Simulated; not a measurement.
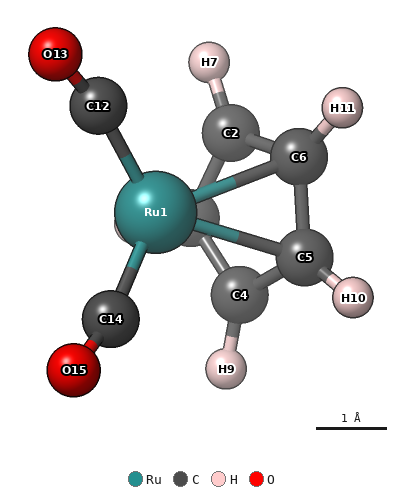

**Figure 1.** The structure (ball-and-stick view, seen at a tilt; atoms are numbered from 1 in the order of the input). Sticks mark near contacts. Bond lengths as drawn: C–C 1.42 to 1.45 Å, C–H 1.10 Å, C–O 1.17 Å and C–Ru 1.91 to 2.41 Å.

# What a change does: single-point calculation on C7H5O2Ru

System: C7H5O2Ru (RuCp(CO)2), multiplicity 4.
Method of the first run: UKS PBE0-D4/def2-TZVP.

The geometry comes from this level: PBE-D4/def2-SVP. Text and figures count atoms from 1; the logs count them from 0 in places.

### Input file, the first run
```yaml
crystal:
  periodic: [false, false, false]
  atoms:
    - {symbol: Ru, position_ang: [0.013255, 0.006818, -1.000044]}
    - {symbol: C, position_ang: [1.211168, -0.045576, 1.190359]}
    - {symbol: C, position_ang: [0.334050, -1.180684, 1.151170]}
    - {symbol: C, position_ang: [-1.022503, -0.712031, 1.151792]}
    - {symbol: C, position_ang: [-0.985162, 0.708175, 1.079662]}
    - {symbol: C, position_ang: [0.404190, 1.122579, 1.102574]}
    - {symbol: H, position_ang: [2.306818, -0.076374, 1.211080]}
    - {symbol: H, position_ang: [0.647544, -2.232869, 1.177173]}
    - {symbol: H, position_ang: [-1.922241, -1.338243, 1.139463]}
    - {symbol: H, position_ang: [-1.854513, 1.377264, 1.059104]}
    - {symbol: H, position_ang: [0.765171, 2.158723, 1.101988]}
    - {symbol: C, position_ang: [1.497288, 0.469524, -2.113790]}
    - {symbol: O, position_ang: [2.211002, 0.715365, -3.008546]}
    - {symbol: C, position_ang: [-1.451400, -0.400351, -2.160993]}
    - {symbol: O, position_ang: [-2.154666, -0.572322, -3.080981]}
basis:
  gaussian: {orbitals: def2-TZVP, initial_orbitals: start.molden}
magnetization: {spin_polarized: true, initial_magnetization: 3}
hamiltonian: {xc: pbe0, dispersion: d4}
scf: {omitted_lower_state_checks: [starts]}
output: {orbitals: {seedname: orbitals}}
```

Launched with:
```bash
dft run in.yaml --threads 4 --pin off --events-out ev --progress --plain --max-ram 6963MiB
```

Hardware: 4 threads of Arm Neoverse V2, 23 GiB of memory available, shared host.

### Output (the first run)
```
Functional definition: PBE0
  parameter a = 0.25
  parameter kappa = 0.804
  parameter beta = 0.06672455060314922
  exchange = (1 - a)*pbe_x(kappa = kappa, mu = beta*pi^2/3) + a*exact_x
  correlation = pbe_c(beta = beta)
these checks for a lower state are left out or cut short: starts
2160 factors; their error is unknown
mean field evaluation 1: about -14001.5541 eV, gradient 1.3e2 eV
mean field evaluation 2: about -14007.2193 eV, gradient 5.1e0 eV
mean field evaluation 4: about -14007.4162 eV, gradient 4.8e-1 eV
mean field evaluation 8: about -14007.4181 eV, gradient 1.3e-4 eV
mean field -14007.41807425 eV, -514.7631196596 hartree, gradient 1.7e-5 eV, S^2 3.762868; 0 other end points of the search recorded, 0 dependent functions left out
reference -14007.41812012 eV, -514.7631213454 hartree; 41, 38 occupied and 308, 311 virtual orbitals, 2160 factors
Total energy: -14007.85873392 eV, -514.7793136037 hartree
Checks for a lower state left out: starts
```

The input of the second run differs as follows (lines with − go, lines with + come):
```diff
-hamiltonian: {xc: pbe0, dispersion: d4}
+hamiltonian: {xc: pbe, dispersion: d4}
```

Predict how the results change.

The total energies belong to different models, so their difference says nothing on which is more stable or more accurate. The HOMO goes from −4.53 to −3.60 eV. The LUMO goes from −3.58 to −4.71 eV. Where the LUMO lies below the HOMO, the two belong to different spins, or the levels aren't filled from the bottom. On the same kind of shared host the second run took about 0.34 times as long.

### Output (the second run)
```
Functional definition: PBE
  parameter kappa = 0.804
  parameter beta = 0.06672455060314922
  exchange = pbe_x(kappa = kappa, mu = beta*pi^2/3)
  correlation = pbe_c(beta = beta)
these checks for a lower state are left out or cut short: starts
2136 factors; their error is unknown
mean field evaluation 1: about -14008.5458 eV, gradient 9.1e0 eV
mean field evaluation 2: about -14008.8258 eV, gradient 3.9e-1 eV
mean field evaluation 4: about -14008.7982 eV, gradient 4.9e-1 eV
mean field evaluation 8: about -14008.7989 eV, gradient 1.5e-5 eV
mean field -14008.79892920 eV, -514.8138651432 hartree, gradient 1.5e-5 eV, S^2 3.756512; 0 other end points of the search recorded, 0 dependent functions left out
reference -14008.79899247 eV, -514.8138674684 hartree; 41, 38 occupied and 308, 311 virtual orbitals, 2136 factors
Total energy: -14009.31355112 eV, -514.8327771497 hartree
Checks for a lower state left out: starts
```

### The two runs side by side

| quantity | the first run | the second run |
| --- | --- | --- |
| outcome | converged | converged |
| total energy (hartree) | −514.779314 | −514.832777 |
| HOMO (eV) | −4.53 | −3.60 |
| LUMO (eV) | −3.58 | −4.71 |
| ⟨S²⟩ | 3.763 | 3.757 |
| basis functions | 349 | 349 |
| wall time (shared host) | 37 s | 13 s |
